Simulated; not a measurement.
# λ, α²F and ρ(T) of Zn-Re-Zn stack of (111) layers

Wanted: the electron–phonon coupling λ, α²F(ω) and the phonon-limited resistivity of Zn-Re-Zn stack of (111) layers, on meshes from cheap to dear.

Method: DFT PBE, scalar-relativistic, plane waves, PAW; PAW set soft_1.

### Step 1. Set-up

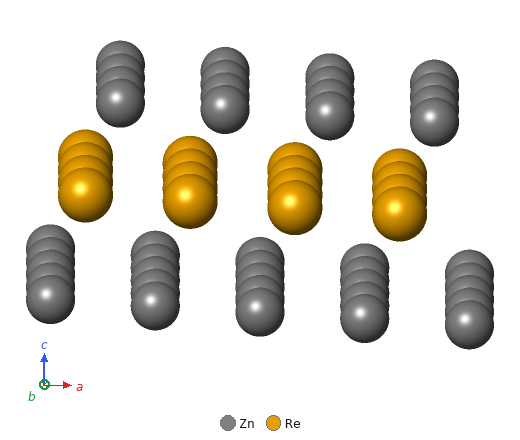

Start, viewed nearly edge on; zinc grey, rhenium orange. 4×4×1 cells are drawn. Some periodic images of atoms are drawn too.

The cell holds 3 atoms: 2 Zn and 1 Re. Cell: a = 2.750 Å, b = 2.750 Å, c = 15.490 Å, α = 90.0°, β = 90.0°, γ = 120.0°. Vacuum lies along c.

### Step 2. A first look on a coarse mesh

A single point on a coarse mesh shows the starting pressure, whether the crystal is a metal and what a step costs.

input.yaml reads:

```yaml
crystal:
  lattice:
    - [2.74983, 0.0, 0.0]
    - [-1.37491, 2.38142, 0.0]
    - [0.0, 0.0, 15.49045]
  atoms:
    - { symbol: Zn, position: [0.0, 0.0, 0.35505756] }
    - { symbol: Re, position: [0.33333333, 0.66666667, 0.5] }
    - { symbol: Zn, position: [0.66666667, 0.33333333, 0.64494244] }
  periodic: [true, true, false]
kpoints:
  mp_grid: { grid: [9, 9, 1] }
hamiltonian:
  xc: pbe
  pseudopotentials: { kind: paw, paw: { folder: soft_1 } }
scf:
  occupations: { method: gaussian, width: 0.1 }
output:
  forces: true
  stress: true
  eigenvalues: true
```

Started as:

```bash
$ dft run input.yaml --threads 4 --pin off --max-ram 12288MiB --backend cpu --events-out ev --progress --plain --runs-dir out
```

Numbers of over 12 decimals in the logs are rounded to 6 here.

The program printed:

```text
[the first part of the log is left out]
E sigma→0 (E₀):  -17506.226530 eV
Entropy (-TS):   -0.013879 eV (-4.626 meV/atom)
Fermi energy:    -4.697148 eV
--- Per-component energies (eV) ---
  E_band       = -773.284161
  E_kinetic    = 812.899589
  E_local      = -132793.880029  (includes V_loc(G=0)·N_el)
  E_nonlocal   = 1715.224895
  E_hartree    = 65433.637780
  E_xc         = -511.207912
  E_vxc        = -389.185353  (∫ρ·V_xc dr)
  E_paw        = -12496.526291  (= ΣΔE_a)
  E_vpaw       = -985.685000  (= ΣTr[D̂ρ^β])
  E_aug_tail   = -0.000454  (compensation charges beyond the density's cutoff)
  E_ewald      = 60333.632833
  E_smearing   = -0.013879  (= −TS)
  E_closure    = -0.000000  (closes the sum)
  Σ components = -17506.233469   (vs F -17506.233469, Δ=0.00e0)
--- Forces (eV/Å), atoms counted from 1 ---
  atom   1  Zn     0.00000000     0.00000000    -0.12505500
  atom   2  Re     0.00000000     0.00000000     0.00000000
  atom   3  Zn    -0.00000000    -0.00000000     0.12505500
  max |Σ_I F_I| component: 8.45e-28 eV/Å
--- 2D stress c σ (N/m, compression-positive) ---
       -6.293120      -0.000000      -0.000000
       -0.000000      -6.293120       0.000000
        0.000000       0.000000       0.000000
  P = ½ c Tr σ = -6.2931 N/m
--- Band table (eV; the first three rows and the last of 12) ---
  k-point 0: bands = ["-84.8766", "-46.8106", "-46.1997", "-46.1997", "-14.2160", "-12.8650", "-12.4881", "-11.8729", "-11.8729", "-11.8620", "-11.8620", "-11.4891", "-11.4891", "-11.4626", "-11.4626", "-11.3920", "-10.0677", "-6.5989", "-5.9854", "-5.9854", "-5.4995", "-3.0496", "-3.0496", "-0.6958"]
  k-point 1: bands = ["-84.8677", "-46.7948", "-46.3118", "-46.2257", "-13.8154", "-12.6286", "-12.3436", "-11.9087", "-11.8988", "-11.8027", "-11.7920", "-11.5694", "-11.5330", "-11.5005", "-11.4768", "-11.3448", "-9.7302", "-6.3983", "-6.2656", "-5.6490", "-5.5401", "-3.2003", "-2.9069", "-0.4036"]
  k-point 2: bands = ["-84.8450", "-46.7546", "-46.5894", "-46.2912", "-12.8532", "-12.2849", "-12.1552", "-11.8953", "-11.8743", "-11.7529", "-11.6235", "-11.6104", "-11.5710", "-11.5292", "-11.5093", "-10.9948", "-8.9111", "-6.8352", "-6.1100", "-5.3870", "-4.2784", "-3.5620", "-2.2086", "0.4504"]
  k-point 11: bands = ["-84.7900", "-46.8444", "-46.8444", "-46.6569", "-12.0896", "-11.9865", "-11.9865", "-11.8877", "-11.8004", "-11.8004", "-11.7882", "-11.7863", "-11.6768", "-11.6768", "-7.6615", "-7.6615", "-7.0010", "-7.0010", "-6.0247", "-2.8178", "-2.0834", "-2.0834", "-0.9645", "-0.9645"]
```

Run time: 1.7 s. Hardware: 4 threads of Arm Neoverse V2, shared host; peak memory 0.54 GiB; 5.8 s of CPU time.

Numbers from this step:

| Item | Value |
| --- | --- |
| metallic on mesh | yes |
| gap on the k-mesh | 0 eV |

### Step 3. Relaxation

The structure is brought to rest under this functional.

Changes to input.yaml since step 2:

```diff
@@ -11,3 +11,3 @@
 kpoints:
-  mp_grid: { grid: [9, 9, 1] }
+  mp_grid: { grid: [12, 12, 1] }
 hamiltonian:
@@ -21 +21,6 @@
   eigenvalues: true
+relax:
+  adjacent_minimum: "off"
+  f_tol: 0.005
+  max_steps: 80
+  cell: { stress_2d_tol: 0.02 }
```

The program printed:

```text
Warning: crystal.periodic: the lattice vector that does not repeat stood 0.000° off the slab's normal, 15.490 Å along it as the deck builds it. The run solves the slab on a vector along the normal, 32.781 Å long, with every atom where it was (on the deck's vector they left 11.00 Å outside them, and the widest stretch free of ions among them is 2.25 Å). A fractional position that the run reports is one of the run's ce [...]
crystal.periodic: the lattice vector that does not repeat stood 0.000° off the slab's normal, 15.490 Å along it as the deck builds it. The run solves the slab on a vector along the normal, 32.781 Å long, with every atom where it was (on the deck's vector they left 11.00 Å outside them, and the widest stretch free of ions among them is 2.25 Å). A fractional position that the run reports is one of the run's cell, which [...]
[...]
Crystal: 3 atoms, lattice volume = 214.666 Å³
Basis set: ecut = 420 eV, 4195 PW (Γ), exchange–correlation on 40×40×450 points (8 copies of the dense FFT grid, shifted against one another)
Bands: 24, of which v1, the nominal top of the filled ones, is band 20 counted from 1 (19 counted from 0)
Symmetry: 12 space group operations
[...]
k-points: 19 of 144
[...]
SCF iter   1: F=—  HF=-17507.816329 eV  |F-HF|=—  |Δ(HF+E_count)|=         —  Δρ=3.58e-2  dr2=1.49e1  ethr=3.10e-3  ⟨swp⟩=18.4  Hψ=4750  notcnv=0
[...]
SCF iter  12: F=-17506.227125 eV  HF=-17506.227125 eV  |F-HF|=5.82e-11  |Δ(HF+E_count)|=  5.46e-10  Δρ=8.73e-8  dr2=1.22e-11  ethr=1.00e-12  ⟨swp⟩=3.9  Hψ=1971  notcnv=0
SCF 1 converged in 12 iterations: F = -17506.227125 eV  dr2 = 1.22e-11
[...]
relax step   1: F+E_penalty+E_count = -17506.22712506 eV  Δ(F+E_penalty+E_count) = +0.000e0 eV  max|allowed force component| = 2.433e-2 eV/Å  Δτ_max = 0.0000 Å  P = -5.844 N/m  Ω = 214.666 Å³  fix = [c, alpha, beta]  reactions: c -0.000 N/m  (12 SCF iters, dr2 threshold 1.00e-7 eV, accepted)
Crystal: 3 atoms, lattice volume = 203.874 Å³
Basis set: ecut = 420 eV, 4063 PW (Γ), exchange–correlation on 40×40×450 points (8 copies of the dense FFT grid, shifted against one another)
[...]
iter 1 solved again at ethr=6.32e-5 eV; its pass at ethr=3.10e-3 eV (dr2=2.47e-2 eV) is discarded
[...]
SCF iter   9: F=-17506.286456 eV  HF=-17506.286456 eV  |F-HF|=1.44e-9  |Δ(HF+E_count)|=   5.89e-9  Δρ=1.57e-7  dr2=6.18e-11  ethr=4.37e-12  ⟨swp⟩=2.9  Hψ=1787  notcnv=0
SCF 2 converged in 9 iterations: F = -17506.286456 eV  dr2 = 6.18e-11
relax step   2: F+E_penalty+E_count = -17506.28645613 eV  Δ(F+E_penalty+E_count) = -5.933e-2 eV  max|allowed force component| = 1.730e-1 eV/Å  Δτ_max = 0.0306 Å  P = +1.008 N/m  Ω = 203.874 Å³  energy of the carried Pulay correction = +1.736e-3 eV  fix = [c, alpha, beta]  reactions: c +0.000 N/m  (9 SCF iters, dr2 threshold 3.00e-7 eV, accepted)
Crystal: 3 atoms, lattice volume = 203.558 Å³
[...]
SCF iter   6: F=-17506.294373 eV  HF=-17506.294373 eV  |F-HF|=1.98e-7  |Δ(HF+E_count)|=   1.85e-6  Δρ=1.26e-5  dr2=1.54e-7  ethr=7.69e-10  ⟨swp⟩=12.6  Hψ=4125  notcnv=0
SCF 3 converged in 6 iterations: F = -17506.294373 eV  dr2 = 1.54e-7
relax step   3: F+E_penalty+E_count = -17506.29437331 eV  Δ(F+E_penalty+E_count) = -7.917e-3 eV  max|allowed force component| = 6.337e-3 eV/Å  Δτ_max = 0.0473 Å  P = -0.217 N/m  Ω = 203.558 Å³  energy of the carried Pulay correction = +1.788e-3 eV  fix = [c, alpha, beta]  reactions: c -0.000 N/m  (6 SCF iters, dr2 threshold 3.00e-7 eV, accepted)
[...]
relax step   4: F+E_penalty+E_count = -17506.29459339 eV  Δ(F+E_penalty+E_count) = -2.201e-4 eV  max|allowed force component| = 1.719e-3 eV/Å  Δτ_max = 0.0056 Å  P = +0.017 N/m  Ω = 203.071 Å³  energy of the carried Pulay correction = +1.870e-3 eV  fix = [c, alpha, beta]  reactions: c +0.000 N/m  (6 SCF iters, dr2 threshold 5.62e-8 eV, accepted)
[...]
relax step   5: F+E_penalty+E_count = -17506.29262934 eV  Δ(F+E_penalty+E_count) = +1.964e-3 eV  max|allowed force component| = 1.653e-3 eV/Å  Δτ_max = 0.0000 Å  P = +0.022 N/m  Ω = 203.071 Å³  fix = [c, alpha, beta]  reactions: c +0.000 N/m  stress off target by 2.23e-2 N/m on what of the cell is left free  SCF on the basis re-selected at this cell (its energy is not comparable with the rows above)  (9 SCF iters)
[...]
relax step   6: F+E_penalty+E_count = -17506.29262818 eV  Δ(F+E_penalty+E_count) = +1.165e-6 eV  max|allowed force component| = 1.763e-4 eV/Å  Δτ_max = 0.0004 Å  P = +0.002 N/m  Ω = 203.084 Å³  energy of the carried Pulay correction = -2.091e-6 eV  fix = [c, alpha, beta]  reactions: c +0.000 N/m  (5 SCF iters, dr2 threshold 5.91e-10 eV, accepted)
[...]
SCF iter   1: F=—  HF=-17506.292657 eV  |F-HF|=—  |Δ(HF+E_count)|=         —  Δρ=1.79e-6  dr2=5.12e-9  ethr=8.63e-8  ⟨swp⟩=7.3  Hψ=7242  notcnv=0
eigensolver tolerance schedule: the retry pair's looser diagonalisation over-reported the residual by 6571.22 of it (diagonalisation noise at 0.22 of the residual, at the tolerance the schedule requests for it); recorded, not acted on — ethr = c·dr2/N_el stays at c = 1.0e-1
[...]
SCF iter   2: F=—  HF=-17506.292628 eV  |F-HF|=—  |Δ(HF+E_count)|=   2.90e-5  Δρ=4.53e-6  dr2=2.16e-8  ethr=1.31e-11  ⟨swp⟩=6.6  Hψ=2198  notcnv=0
[...]
SCF iter   8: F=-17506.292628 eV  HF=-17506.292628 eV  |F-HF|=5.09e-11  |Δ(HF+E_count)|=  1.09e-11  Δρ=3.84e-8  dr2=1.75e-12  ethr=1.00e-12  ⟨swp⟩=12.1  Hψ=4074  notcnv=0
SCF 7 converged in 8 iterations: F = -17506.292628 eV  dr2 = 1.75e-12
relax step   7: F+E_penalty+E_count = -17506.29262818 eV  Δ(F+E_penalty+E_count) = -2.183e-10 eV  max|allowed force component| = 1.723e-4 eV/Å  Δτ_max = 0.0000 Å  P = +0.002 N/m  Ω = 203.084 Å³  fix = [c, alpha, beta]  reactions: c +0.000 N/m  stress off target by 1.95e-3 N/m on what of the cell is left free  SCF on the basis re-selected at this cell (its energy is not comparable with the rows above)  (8 SCF iters)
basis re-selected at this cell: Δ(F+E_penalty+E_count) = -2.183e-10 eV, ΔP = +0.000 N/m vs the last step (what re-selecting the basis moved, of the pressure what is left beyond the Pulay correction that the steps carried, after the strain that the cell walked since its last selection, with what the two solves' SCF thresholds leave and, on support functions, any second-order correction that the steps lacked; it is no  [...]
SCF converged after 8 iterations
Free energy (F): -17506.292628 eV
[...]
Internal energy: -17506.276122 eV  (E = F + TS)
E sigma→0 (E₀):  -17506.284375 eV
Entropy (-TS):   -0.016506 eV (-5.502 meV/atom)
Fermi energy:    -4.807877 eV
[...]
--- Forces (eV/Å), atoms counted from 1 ---
  atom   1  Zn     0.00000000     0.00000000    -0.00017234
  atom   2  Re    -0.00000000     0.00000000     0.00000000
  atom   3  Zn    -0.00000000    -0.00000000     0.00017234
  max |Σ_I F_I| component: 1.68e-29 eV/Å
--- 2D stress c σ (N/m, compression-positive) ---
        0.001952      -0.000000       0.000000
       -0.000000       0.001952      -0.000000
        0.000000      -0.000000       0.000000
  P = ½ c Tr σ = 0.0020 N/m
--- Band table (eV; the first three rows and the last of 19) ---
  k-point 0: bands = [... 16 lower, -10.3963, -6.9522, -5.9324, -5.9324, -5.8138, -2.6177, -2.6177, -0.7857]
  k-point 1: bands = [... 16 lower, -10.1934, -6.7503, -6.2071, -5.8251, -5.6503, -2.7159, -2.6974, -0.6159]
  k-point 2: bands = [... 16 lower, -9.5957, -6.7426, -6.1907, -5.9849, -4.8289, -2.9745, -2.5942, -0.1140]
  k-point 18: bands = [... 16 lower, -6.9162, -6.9162, -5.8053, -2.6093, -1.8735, -1.8735, -0.7284, -0.7284]
--- Relaxed structure (5 steps of the walk, 5 accepted, 2 SCFs on fresh bases) ---
  F+E_penalty+E_count = -17506.29262818 eV   max|allowed force component| = 1.723e-4 eV/Å   (the final SCF, on the basis selected at the relaxed cell)
  cell:  # Å, volume = 203.0835 Å³
    - [2.674617, -2.8077951665478013e-6, 0]
    - [-1.337306, 2.316288, 0]
    - [0, 0, 32.780894478792]
  atoms:
    - { symbol: Zn, position: [-2.257833314320269e-18, 0, 0.165222] }
    - { symbol: Re, position: [0.333333, 0.666667, 0.236273] }
    - { symbol: Zn, position: [0.666667, 0.333333, 0.307323] }
```

The job ended after 16 s (4 threads; peak memory 0.55 GiB; 61 s of CPU time).

Step by step:

```csv
step,energy less that of the first step (eV),largest force component (eV/Å),volume (Å³)
1,0.0000,0.0243,214.67
2,-0.0593,0.1730,203.87
3,-0.0672,0.0063,203.56
4,-0.0675,0.0017,203.07
5*,-0.0655,0.0017,203.07
6,-0.0655,0.0002,203.08
7*,-0.0655,0.0002,203.08
```

Relaxation steps marked * repeat the geometry before them on a plane-wave basis chosen anew for their cell, so energy and pressure can jump there.

Forces are held to the 12 operations that the run works with; a distortion that breaks them can't arise in this run.

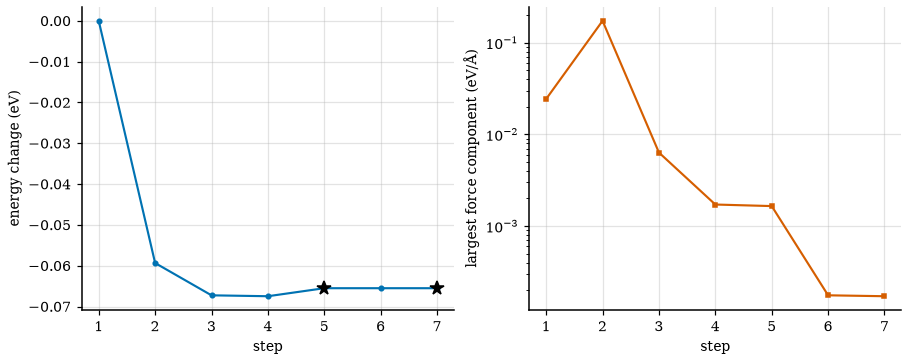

Energy and largest force along the relaxation. Stars mark steps on a basis chosen anew.

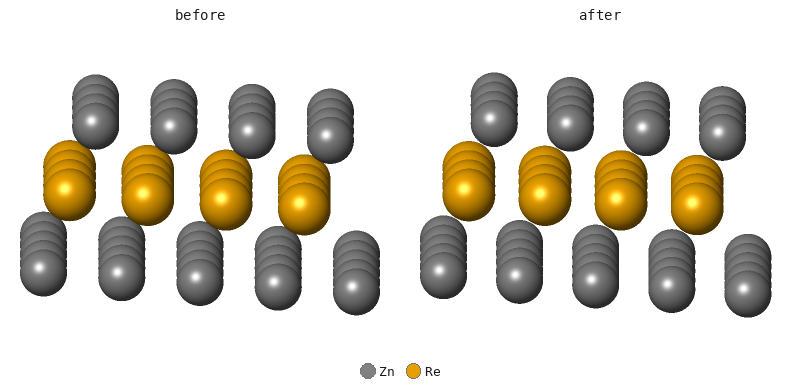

The structure before and after the relaxation, drawn at the same scale.

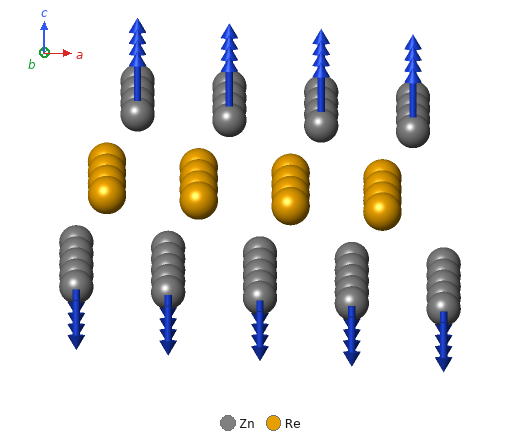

Displacements in the relaxation, exaggerated, measured against the changing cell; the longest in the cell stands for 0.08 Å. 4×4×1 cells are drawn. Some periodic images of atoms are drawn too.

```csv
cell as run,before,after,change
a (Å),2.750,2.675,-2.7 %
b (Å),2.750,2.675,-2.7 %
```

The atoms that moved most (Å, along periodic axes as changes of fractional coordinates times the final cell, across vacuum about the mean position):

```csv
atom,dx,dy,dz,length
Zn3,0.000,0.000,0.084,0.084
Zn1,0.000,0.000,-0.084,0.084
```

Final coordinates:

```xyz
3
Lattice="2.6746 0.0000 0.0000 -1.3373 2.3163 0.0000 0.0000 0.0000 32.7809" Properties=species:S:1:pos:R:3
Zn    0.0000    0.0000    5.4161
Re    0.0000    1.5442    7.7452
Zn    1.3373    0.7721   10.0743
```

The relaxation ends with a largest force component of 1.7e-4 eV/Å.

### Step 4. Relaxing tightly for phonons

Phonons are second derivatives about the minimum, so the remaining forces must be small: the thresholds are tightened.

input.yaml, the sections that differ from step 3:

```yaml
crystal:
  lattice:
    - [2.6746173065, -2.8078e-06, 0.0]
    - [-1.3373062216, 2.3162879367, 0.0]
    - [0.0, 0.0, 32.7808944788]
  atoms:
    - { symbol: Zn, position: [0.0, 0.0, 0.1652217728] }
    - { symbol: Re, position: [0.3333333333, 0.6666666667, 0.2362725338] }
    - { symbol: Zn, position: [0.6666666667, 0.3333333333, 0.3073232949] }
  periodic: [true, true, false]
scf:
  occupations: { method: methfessel_paxton, width: 0.2 }
relax:
  adjacent_minimum: "off"
  f_tol: 0.001
  max_steps: 60
  cell: { stress_2d_tol: 0.002 }
# kpoints, hamiltonian, output: as in step 3
```

The program printed:

```text
[the first part of the log is left out]
  E_vxc        = -390.751433  (∫ρ·V_xc dr)
  E_paw        = -12496.404788  (= ΣΔE_a)
  E_vpaw       = -985.542879  (= ΣTr[D̂ρ^β])
  E_aug_tail   = -0.000470  (compensation charges beyond the density's cutoff)
  E_ewald      = 63108.574508
  E_smearing   = -0.011533  (= −TS)
  E_closure    = 0.000000  (closes the sum)
  Σ components = -17506.290293   (vs F -17506.290293, Δ=0.00e0)
--- Forces (eV/Å), atoms counted from 1 ---
  atom   1  Zn     0.00000000    -0.00000000    -0.00001820
[...]
0.000000       0.000000      -0.000000
  P = ½ c Tr σ = -0.0006 N/m
--- Band table (eV; the first three rows and the last of 19) ---
[...]
--- Relaxed structure (5 steps of the walk, 5 accepted, 1 SCFs on fresh bases) ---
[...]
cell:  # Å, volume = 203.3227 Å³
    - [2.676191, -2.8094662691746293e-6, 0]
    - [-1.338093, 2.317651, 0]
    - [0, 0, 32.7808944788]
  atoms:
    - { symbol: Zn, position: [1.073922067670215e-19, 1.0739227185777783e-19, 0.165340] }
    - { symbol: Re, position: [0.333333, 0.666667, 0.236273] }
    - { symbol: Zn, position: [0.666667, 0.333333, 0.307205] }
```

Run time: 12 s. Hardware: 4 threads; peak memory 0.54 GiB; 45 s of CPU time.

Little changed from the start: no atom moved by 0.005 Å and no cell edge by 0.1 %.

(Part 1 of 3 ends here.)

[Logs are printed without paths, hosts, clocks, repeated set-up lines and the standing remarks that a program may print on its own settings, such as how far it seeks lower states.]

[Hosts, paths, dates, database ids (printed as entryN), source tags and the programs' standing remarks are cut or masked in the printed files.]
